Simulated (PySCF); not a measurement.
C₂H₉FN₂Si₂

The calculation's input:

```
{"job": {"kind": "nmr", "xc": "PBE0", "basis": "pcSseg-1"}, "charge": 0, "multiplicity": 1}
C      2.416613     1.372621     0.895969
N      1.405133     0.729670     0.499161
N      1.542619    -0.468664    -0.078259
Si     0.185184    -1.272746    -0.804452
F      0.696731    -2.810377    -0.748689
Si    -1.682768    -0.909899     0.489922
C     -2.089256     0.942890     0.533727
H      2.251706     2.323704     1.368690
H      3.444119     1.016649     0.788746
H      2.499734    -0.811567    -0.187076
H      0.198757    -1.047401    -2.253494
H     -2.836986    -1.642100    -0.064646
H     -1.530603    -1.394244     1.872700
H     -2.341994     1.318046    -0.454433
H     -2.930570     1.150804     1.188221
H     -1.236016     1.511560     0.892030
```

Command:

```sh
OMP_NUM_THREADS=1 python probes_run.py task.json out
```

Geometry: GFN2-xTB.

The calculation used PySCF, PBE0/pcSseg-1, SCF density, gas phase, non-relativistic.

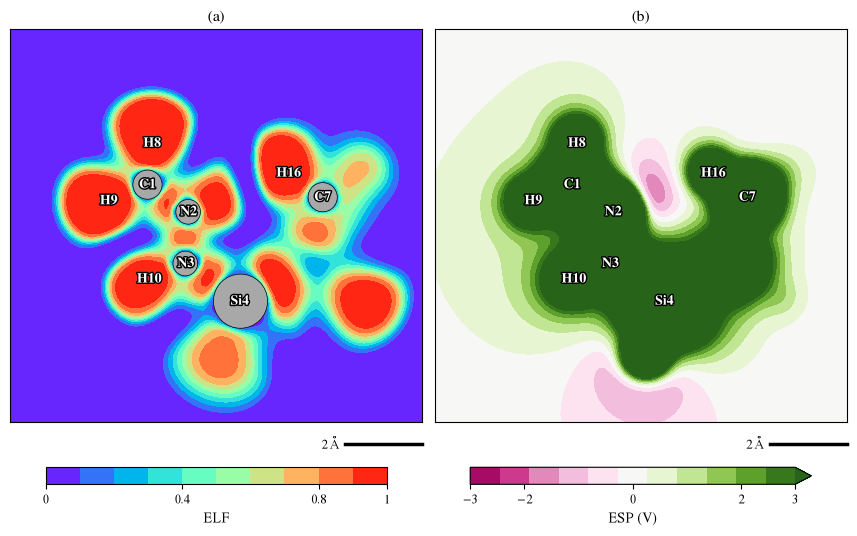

Figure 1. (a) ELF; (b) molecular electrostatic potential on the plane of atoms C1, N2 and N3. Grey discs cover the atomic cores in the ELF map.

**Interpret the plot.**

Atoms in the plane: C, N, Si and H. C–N (1.26 Å): the ELF peaks at about 0.90 between the atoms; a short, multiple covalent bond. N–N (1.34 Å): the ELF peaks at about 0.90 between the atoms (a covalent bond). Si–N (1.74 Å): the ELF peaks at about 0.95 between the atoms (a polar covalent bond). N–H (1.02 Å): the ELF climbs to about 1 towards the hydrogen, as it does in any bond to H (an ordinary covalent bond to hydrogen). The ELF also peaks beside F5, away from the bonds: lone-pair regions. In this plane, outside the dense part of the molecule, the potential is most negative (−1.7 V) near N2.

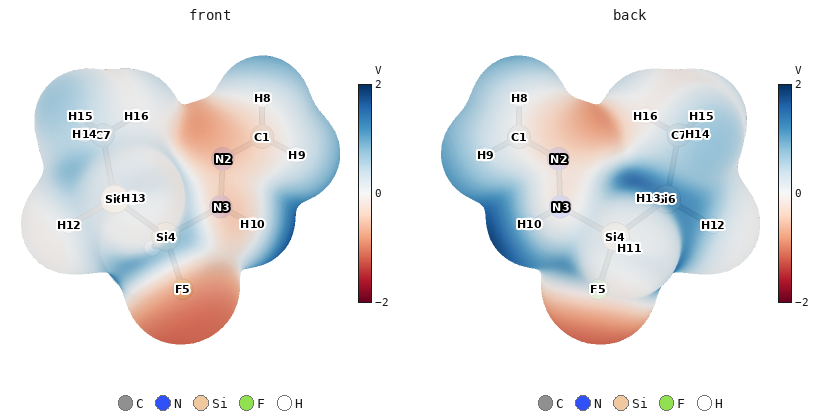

Figure 2. The molecular electrostatic potential painted on the density surface at 0.002 e/bohr³, seen from the front and from behind; red is negative and blue positive.

**Where is the surface potential most negative and most positive?**

The most negative region (about −1.1 V, or −25 kcal/mol for a unit charge) lies over F5, the most positive (about +1.7 V, or +39 kcal/mol for a unit charge) over H10.

**What dipole moment does the calculation give?**

Its dipole moment is 1.75 D.

Timing: the PBE0/pcSseg-1 NMR shielding run behind this (16 atoms in its input) took 61 s of wall time on one thread of Arm Neoverse N1, with a peak memory of 0.81 GiB. The host was shared with other jobs.
